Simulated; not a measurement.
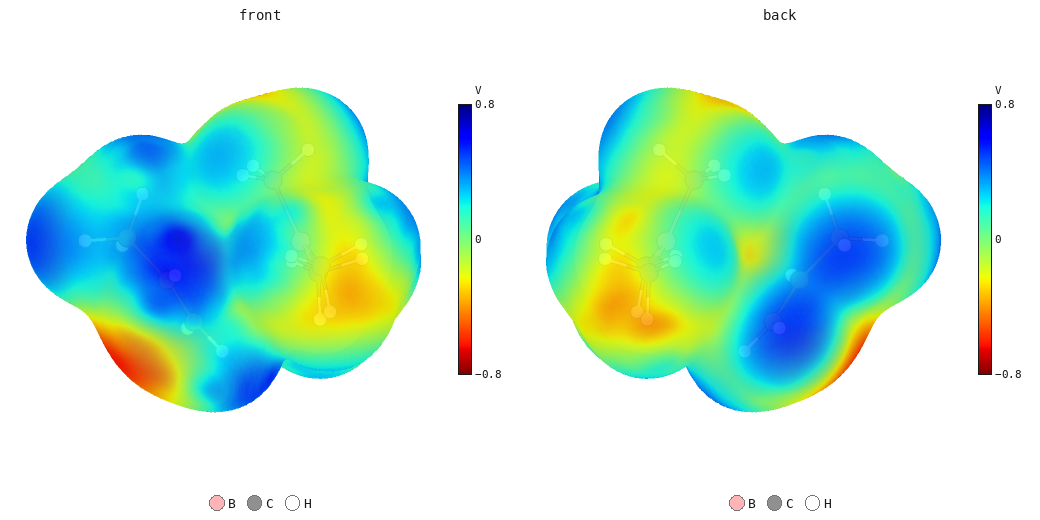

The picture shows: C3H9B···C3H6. The electrostatic potential painted on the density surface at 0.001 e/bohr³, seen from the front and from behind; the colour scale runs from red (negative) to blue (positive).

The reactant side of a reaction path; geometry: PBE0-D4/def2-TZVP.

Theory: RKS PBE0-D4/def2-TZVPP.

```json
{"atom": "B", "x (Å)": "0.3200", "y (Å)": "0.6352", "z (Å)": "-1.1175"}
{"atom": "C", "x (Å)": "1.1816", "y (Å)": "1.4040", "z (Å)": "-0.0504"}
{"atom": "C", "x (Å)": "0.9661", "y (Å)": "-0.5377", "z (Å)": "-1.9412"}
{"atom": "C", "x (Å)": "-1.0831", "y (Å)": "1.2096", "z (Å)": "-1.5334"}
{"atom": "C", "x (Å)": "-1.3141", "y (Å)": "-1.3634", "z (Å)": "0.6360"}
{"atom": "C", "x (Å)": "-0.2491", "y (Å)": "-1.3799", "z (Å)": "1.4268"}
{"atom": "C", "x (Å)": "-0.1185", "y (Å)": "-0.6263", "z (Å)": "2.7035"}
{"atom": "H", "x (Å)": "0.5875", "y (Å)": "1.8105", "z (Å)": "0.7721"}
{"atom": "H", "x (Å)": "2.0176", "y (Å)": "0.8313", "z (Å)": "0.3585"}
{"atom": "H", "x (Å)": "1.6185", "y (Å)": "2.2758", "z (Å)": "-0.5595"}
{"atom": "H", "x (Å)": "0.2519", "y (Å)": "-1.1648", "z (Å)": "-2.4797"}
{"atom": "H", "x (Å)": "1.6243", "y (Å)": "-1.1743", "z (Å)": "-1.3442"}
{"atom": "H", "x (Å)": "1.6130", "y (Å)": "-0.0753", "z (Å)": "-2.7018"}
{"atom": "H", "x (Å)": "-0.9017", "y (Å)": "1.9156", "z (Å)": "-2.3581"}
{"atom": "H", "x (Å)": "-1.5870", "y (Å)": "1.7783", "z (Å)": "-0.7483"}
{"atom": "H", "x (Å)": "-1.7695", "y (Å)": "0.4574", "z (Å)": "-1.9295"}
{"atom": "H", "x (Å)": "-1.3496", "y (Å)": "-1.9423", "z (Å)": "-0.2791"}
{"atom": "H", "x (Å)": "-2.1912", "y (Å)": "-0.7721", "z (Å)": "0.8803"}
{"atom": "H", "x (Å)": "0.6064", "y (Å)": "-1.9870", "z (Å)": "1.1367"}
{"atom": "H", "x (Å)": "-1.0116", "y (Å)": "-0.0340", "z (Å)": "2.9114"}
{"atom": "H", "x (Å)": "0.7433", "y (Å)": "0.0474", "z (Å)": "2.6733"}
{"atom": "H", "x (Å)": "0.0455", "y (Å)": "-1.3083", "z (Å)": "3.5439"}
```

### Which sites attract a positive test charge, and which a negative one?

A positive charge is drawn to the negative regions and a negative charge to the positive ones. The most negative region (about −0.6 V, or −14 kcal/mol for a unit charge) lies over the π face of C5 and C6, the most positive (about +0.6 V, or +14 kcal/mol for a unit charge) over H17, H18 and H19.

Cost: the PBE0-D4/def2-TZVPP run behind this (22 atoms in its input) needed 4.9 s on one NVIDIA H100 GPU, with 4 threads of AMD EPYC 7R13. Command: `dft run in.yaml --threads 4 --pin off --events-out ev --progress --plain --max-ram 66560MiB --backend cuda --devices 0, --max-vram 37GiB`. The host and GPU were shared, so the time is rough. The program was a development build.
